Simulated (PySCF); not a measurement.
**CH5Cl2PSi (SMILES P[SiH2]C(Cl)Cl) at 6 levels**

We compute a comparison of 6 runs (HF/STO-3G, HF/def2-SVP, HF/def2-TZVP, BLYP/6-31G*, B3LYP/6-31G*, PBE0/def2-SVP) of CH5Cl2PSi. 

The calculation is run with PySCF 2.14.0.

## 1. The structure to begin with

CH5Cl2PSi: 10 atoms, total charge 0, spin state singlet. As SMILES, `P[SiH2]C(Cl)Cl`. Geometry: relaxed at GFN2-xTB. This is one conformer, not always the lowest.

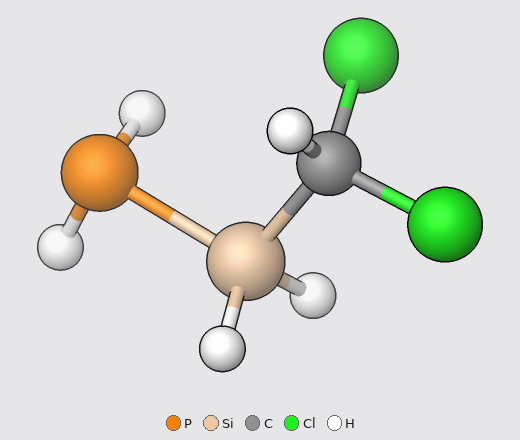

The structure, seen from a chosen angle (phosphorus orange, silicon light orange, carbon grey, chlorine green, hydrogen white).

## 2. Energy and forces at HF/STO-3G (run 1)

Contents of calc.py:

```python
from pyscf import gto, scf

mol = gto.M(
    atom=[
    ('P', (0.416720, 1.461120, 1.367200)),
    ('Si', (-0.762890, 0.134190, 0.013470)),
    ('C', (0.446100, -1.311600, -0.390810)),
    ('Cl', (-0.376950, -2.539280, -1.367200)),
    ('Cl', (1.833230, -0.657990, -1.291080)),
    ('H', (1.182690, 2.043110, 0.371760)),
    ('H', (-0.507080, 2.491660, 1.360930)),
    ('H', (-1.889650, -0.454010, 0.739430)),
    ('H', (-1.196900, 0.655540, -1.282850)),
    ('H', (0.854740, -1.822750, 0.479150)),
],
    verbose=3,
    charge=0,
    spin=0,
    max_memory=1860,
    basis='sto-3g',
)

hf = scf.RHF(mol)
hf.conv_tol = 1e-10
hf.kernel()
if not hf.converged:
    hf = hf.newton().run(hf.mo_coeff, hf.mo_occ)

energy = hf.e_tot
print('E(%s) = %.9f' % ('HF', energy))
grad = hf.nuc_grad_method().kernel()
dip = hf.dip_moment()
pop, q = hf.mulliken_pop()
```

Command:

```sh
OMP_NUM_THREADS=1 python calc.py
```

The program printed:

```text
converged SCF energy = -1572.00697865316
E(HF) = -1572.006978653
--------------- RHF gradients ---------------
         x                y                z
0 P     0.0100386374    -0.0012686603     0.0117311617
1 Si     0.0018370986     0.0060111951    -0.0068160144
2 C     0.0217732994    -0.0233678525    -0.0228076862
3 Cl     0.0161609969     0.0282369304     0.0175316900
4 Cl    -0.0291229915    -0.0103278537     0.0148212881
5 H     0.0015959945     0.0025386671    -0.0017000352
6 H    -0.0010983576     0.0020335411    -0.0015342554
7 H    -0.0155585108    -0.0089736343     0.0126311264
8 H    -0.0061294345     0.0053870934    -0.0202083434
9 H     0.0005032677    -0.0002694264    -0.0036489317
----------------------------------------------
Dipole moment(X, Y, Z, Debye): -1.44350,  2.08908,  2.06277
 ** Mulliken pop  **
pop of  0 P 1s            1.99982
pop of  0 P 2s            1.99399
pop of  0 P 3s            1.72633
pop of  0 P 2px           1.97463
pop of  0 P 2py           1.97500
pop of  0 P 2pz           1.98058
pop of  0 P 3px           0.93406
pop of  0 P 3py           0.96556
pop of  0 P 3pz           1.22745
pop of  1 Si 1s           1.99963
pop of  1 Si 2s           1.98768
pop of  1 Si 3s           1.23883
pop of  1 Si 2px          1.96402
pop of  1 Si 2py          1.96445
pop of  1 Si 2pz          1.96482
pop of  1 Si 3px          0.74275
pop of  1 Si 3py          0.72559
pop of  1 Si 3pz          0.80430
pop of  2 C 1s            1.99309
pop of  2 C 2s            1.32077
pop of  2 C 2px           0.92289
pop of  2 C 2py           0.99942
pop of  2 C 2pz           0.90997
pop of  3 Cl 1s           1.99997
pop of  3 Cl 2s           1.99894
pop of  3 Cl 3s           1.95672
pop of  3 Cl 2px          1.99727
pop of  3 Cl 2py          1.99443
pop of  3 Cl 2pz          1.99645
pop of  3 Cl 3px          1.81716
pop of  3 Cl 3py          1.62779
pop of  3 Cl 3pz          1.76534
pop of  4 Cl 1s           1.99997
pop of  4 Cl 2s           1.99896
pop of  4 Cl 3s           1.95768
pop of  4 Cl 2px          1.99304
pop of  4 Cl 2py          1.99822
pop of  4 Cl 2pz          1.99701
pop of  4 Cl 3px          1.53416
pop of  4 Cl 3py          1.88114
pop of  4 Cl 3pz          1.80290
pop of  5 H 1s            1.10031
pop of  6 H 1s            1.11016
pop of  7 H 1s            1.13782
pop of  8 H 1s            1.12764
pop of  9 H 1s            0.89129
 ** Mulliken atomic charges  **
charge of    0P =      0.22257
charge of    1Si =      0.60793
charge of    2C =     -0.14614
charge of    3Cl =     -0.15407
charge of    4Cl =     -0.16309
charge of    5H =     -0.10031
charge of    6H =     -0.11016
charge of    7H =     -0.13782
charge of    8H =     -0.12764
charge of    9H =      0.10871
```

Run time: 3.9 s. Hardware: 1 thread of Intel Xeon at 2.70GHz, shared host; peak memory 0.12 GiB.

## 3. Energy and gradient at HF/def2-SVP (run 2)

Contents of geometry.xyz:

```xyz
10
CH5Cl2PSi
P      0.416720     1.461120     1.367200
Si    -0.762890     0.134190     0.013470
C      0.446100    -1.311600    -0.390810
Cl    -0.376950    -2.539280    -1.367200
Cl     1.833230    -0.657990    -1.291080
H      1.182690     2.043110     0.371760
H     -0.507080     2.491660     1.360930
H     -1.889650    -0.454010     0.739430
H     -1.196900     0.655540    -1.282850
H      0.854740    -1.822750     0.479150
```

Contents of input.py:

```python
from pyscf import gto

molecule = gto.Mole()
molecule.atom = 'geometry.xyz'
molecule.verbose = 4
molecule.max_memory = 1860
molecule.basis = 'def2-svp'
molecule.build()

calc0 = molecule.RHF()
calc0.conv_tol = 1e-10
calc0.kernel()
if not calc0.converged:
    calc0 = calc0.newton().run(calc0.mo_coeff, calc0.mo_occ)

etot = calc0.e_tot
print('E(%s) = %.9f' % ('HF', etot))
grad = calc0.nuc_grad_method().kernel()
calc0.analyze()
```

Command:

```sh
OMP_NUM_THREADS=1 python input.py
```

The program printed:

```text
PySCF version 2.14.0

[... 84 lines left out ...]
Two-electron Coulomb Energy =         1130.599911499416748
[... 15 lines left out ...]
MO #13  energy= -8.03359186913866  occ= 2
[... 13 lines left out ...]
MO #27  energy= -0.631443666884909 occ= 2
[... 13 lines left out ...]
MO #41  energy= 0.176342714291795  occ= 0
[... 13 lines left out ...]
MO #55  energy= 0.627979096757239  occ= 0
[... 13 lines left out ...]
MO #69  energy= 0.95025304856304   occ= 0
[... 13 lines left out ...]
MO #83  energy= 1.19196064613233   occ= 0
[... 13 lines left out ...]
MO #97  energy= 1.87853941828285   occ= 0
[... 13 lines left out ...]
MO #111 energy= 3.17103715157679   occ= 0
[... 124 lines left out ...]
Dipole moment(X, Y, Z, Debye): -0.94474,  1.24961,  1.07724
```

Wall time 13 s (1 thread of Intel Xeon at 2.70GHz, shared host); peak memory 0.26 GiB.

Run 3 isn't shown in full; the table further down has it.

## 4. Energy and forces at BLYP/6-31G(d) (spherical functions) (run 4)

Contents of run.py:

```python
# P[SiH2]C(Cl)Cl
import pyscf.grad
from pyscf import gto, dft

mol = gto.M(
    atom=[
    ('P', (0.416720, 1.461120, 1.367200)),
    ('Si', (-0.762890, 0.134190, 0.013470)),
    ('C', (0.446100, -1.311600, -0.390810)),
    ('Cl', (-0.376950, -2.539280, -1.367200)),
    ('Cl', (1.833230, -0.657990, -1.291080)),
    ('H', (1.182690, 2.043110, 0.371760)),
    ('H', (-0.507080, 2.491660, 1.360930)),
    ('H', (-1.889650, -0.454010, 0.739430)),
    ('H', (-1.196900, 0.655540, -1.282850)),
    ('H', (0.854740, -1.822750, 0.479150)),
],
    basis='6-31g*',
    verbose=4,
    max_memory=1860,
    spin=0,
)

ks = dft.RKS(mol)
ks.xc = 'blyp'
ks.grids.level = 5
ks.conv_tol = 1e-10
ks.kernel()
if not ks.converged:
    ks = ks.newton().run(ks.mo_coeff, ks.mo_occ)

etot = ks.e_tot
print(f'total energy: {etot:.8f} hartree')
grad = ks.Gradients().kernel()
dip = ks.dip_moment()
pop, q = ks.mulliken_pop()
```

Command:

```sh
OMP_NUM_THREADS=1 python run.py
```

The program printed:

```text
PySCF version 2.14.0

[... 82 lines left out ...]
converged SCF energy = -1592.20897910374
total energy: -1592.20897910 hartree
[... 12 lines left out ...]
Dipole moment(X, Y, Z, Debye): -0.81856,  1.21629,  0.94345
[... 107 lines left out ...]
charge of    9H =      0.23111
```

It took 58 s on 1 thread of Intel Xeon at 2.70GHz, shared host; peak memory 0.95 GiB.

Run 5 isn't shown in full; the table further down has it.

## 5. Energy and forces at PBE0/def2-SVP (run 6)

Contents of mol.xyz:

```xyz
10

P      0.416720     1.461120     1.367200
Si    -0.762890     0.134190     0.013470
C      0.446100    -1.311600    -0.390810
Cl    -0.376950    -2.539280    -1.367200
Cl     1.833230    -0.657990    -1.291080
H      1.182690     2.043110     0.371760
H     -0.507080     2.491660     1.360930
H     -1.889650    -0.454010     0.739430
H     -1.196900     0.655540    -1.282850
H      0.854740    -1.822750     0.479150
```

Contents of run.py:

```python
import pyscf.grad
from pyscf import gto, dft

molecule = gto.M(
    atom='mol.xyz',
    basis='def2-svp',
    spin=0,
    max_memory=1860,
    verbose=4,
)

mf = dft.RKS(molecule)
mf.xc = 'pbe0'
mf.conv_tol = 1e-10
mf.grids.level = 5
mf.kernel()
if not mf.converged:
    mf = mf.newton().run(mf.mo_coeff, mf.mo_occ)

etot = mf.e_tot
print('E = %.10f Eh' % etot)
grad = mf.Gradients().kernel()
mf.analyze()
```

Command:

```sh
OMP_NUM_THREADS=1 python run.py
```

The program printed:

```text
PySCF version 2.14.0

[... 96 lines left out ...]
Two-electron Coulomb Energy =         1131.358939675389365
[... 15 lines left out ...]
MO #13  energy= -7.26797517320052  occ= 2
[... 13 lines left out ...]
MO #27  energy= -0.488715477293674 occ= 2
[... 13 lines left out ...]
MO #41  energy= 0.043426424205931  occ= 0
[... 13 lines left out ...]
MO #55  energy= 0.44487871464712   occ= 0
[... 13 lines left out ...]
MO #69  energy= 0.731356134107775  occ= 0
[... 13 lines left out ...]
MO #83  energy= 0.948081806421671  occ= 0
[... 13 lines left out ...]
MO #97  energy= 1.6154962517056    occ= 0
[... 13 lines left out ...]
MO #111 energy= 2.84557553380535   occ= 0
[... 124 lines left out ...]
Dipole moment(X, Y, Z, Debye): -0.75082,  1.12647,  0.83102
```

Run time: 50 s. Hardware: 1 thread of Intel Xeon at 2.70GHz, shared host; peak memory 1.1 GiB.

## 6. Overview of the runs

```
run                               level  integration grid  Cartesian functions   energy (Eh)  dipole moment (D)  HOMO energy (eV)  LUMO energy (eV)  wall time
  1                           HF/STO-3G                 –                   no  -1572.006979               3.27             -8.07              8.99      3.9 s
  2                         HF/def2-SVP                 –                   no  -1588.915931               1.90            -10.40              3.43       13 s
  3                        HF/def2-TZVP                 –                   no  -1589.501466               1.92            -10.41              2.83    3.6 min
  4   BLYP/6-31G* (spherical functions)                 5                   no  -1592.208979               1.74             -6.42             -1.11       58 s
  5  B3LYP/6-31G* (Cartesian functions)                 5                  yes  -1592.343005               1.87             -7.53             -0.53       57 s
  6                       PBE0/def2-SVP                 5                   no  -1591.230155               1.59             -7.79             -0.10       50 s
```

## 7. Results

```
                       quantity           value
            run 6: total energy  -1591.23016 Eh
           run 6: dipole moment          1.59 D
             run 6: HOMO energy        -7.79 eV
             run 6: LUMO energy        -0.10 eV
           run 6: HOMO–LUMO gap         7.68 eV
run 6: largest force on an atom      1.207 eV/Å
```

In words: The dipole moment (its size) runs from 1.59 D (PBE0/def2-SVP) to 3.27 D (HF/STO-3G). The two ends differ in method and basis. The HOMO–LUMO gap runs from 5.31 eV (BLYP/6-31G*) to 17.05 eV (HF/STO-3G). Totals of different functionals can't be ranked against each other. In run 1 the basis is minimal, so the values are rough. All runs together took 6.6 min, the longest 3.6 min.
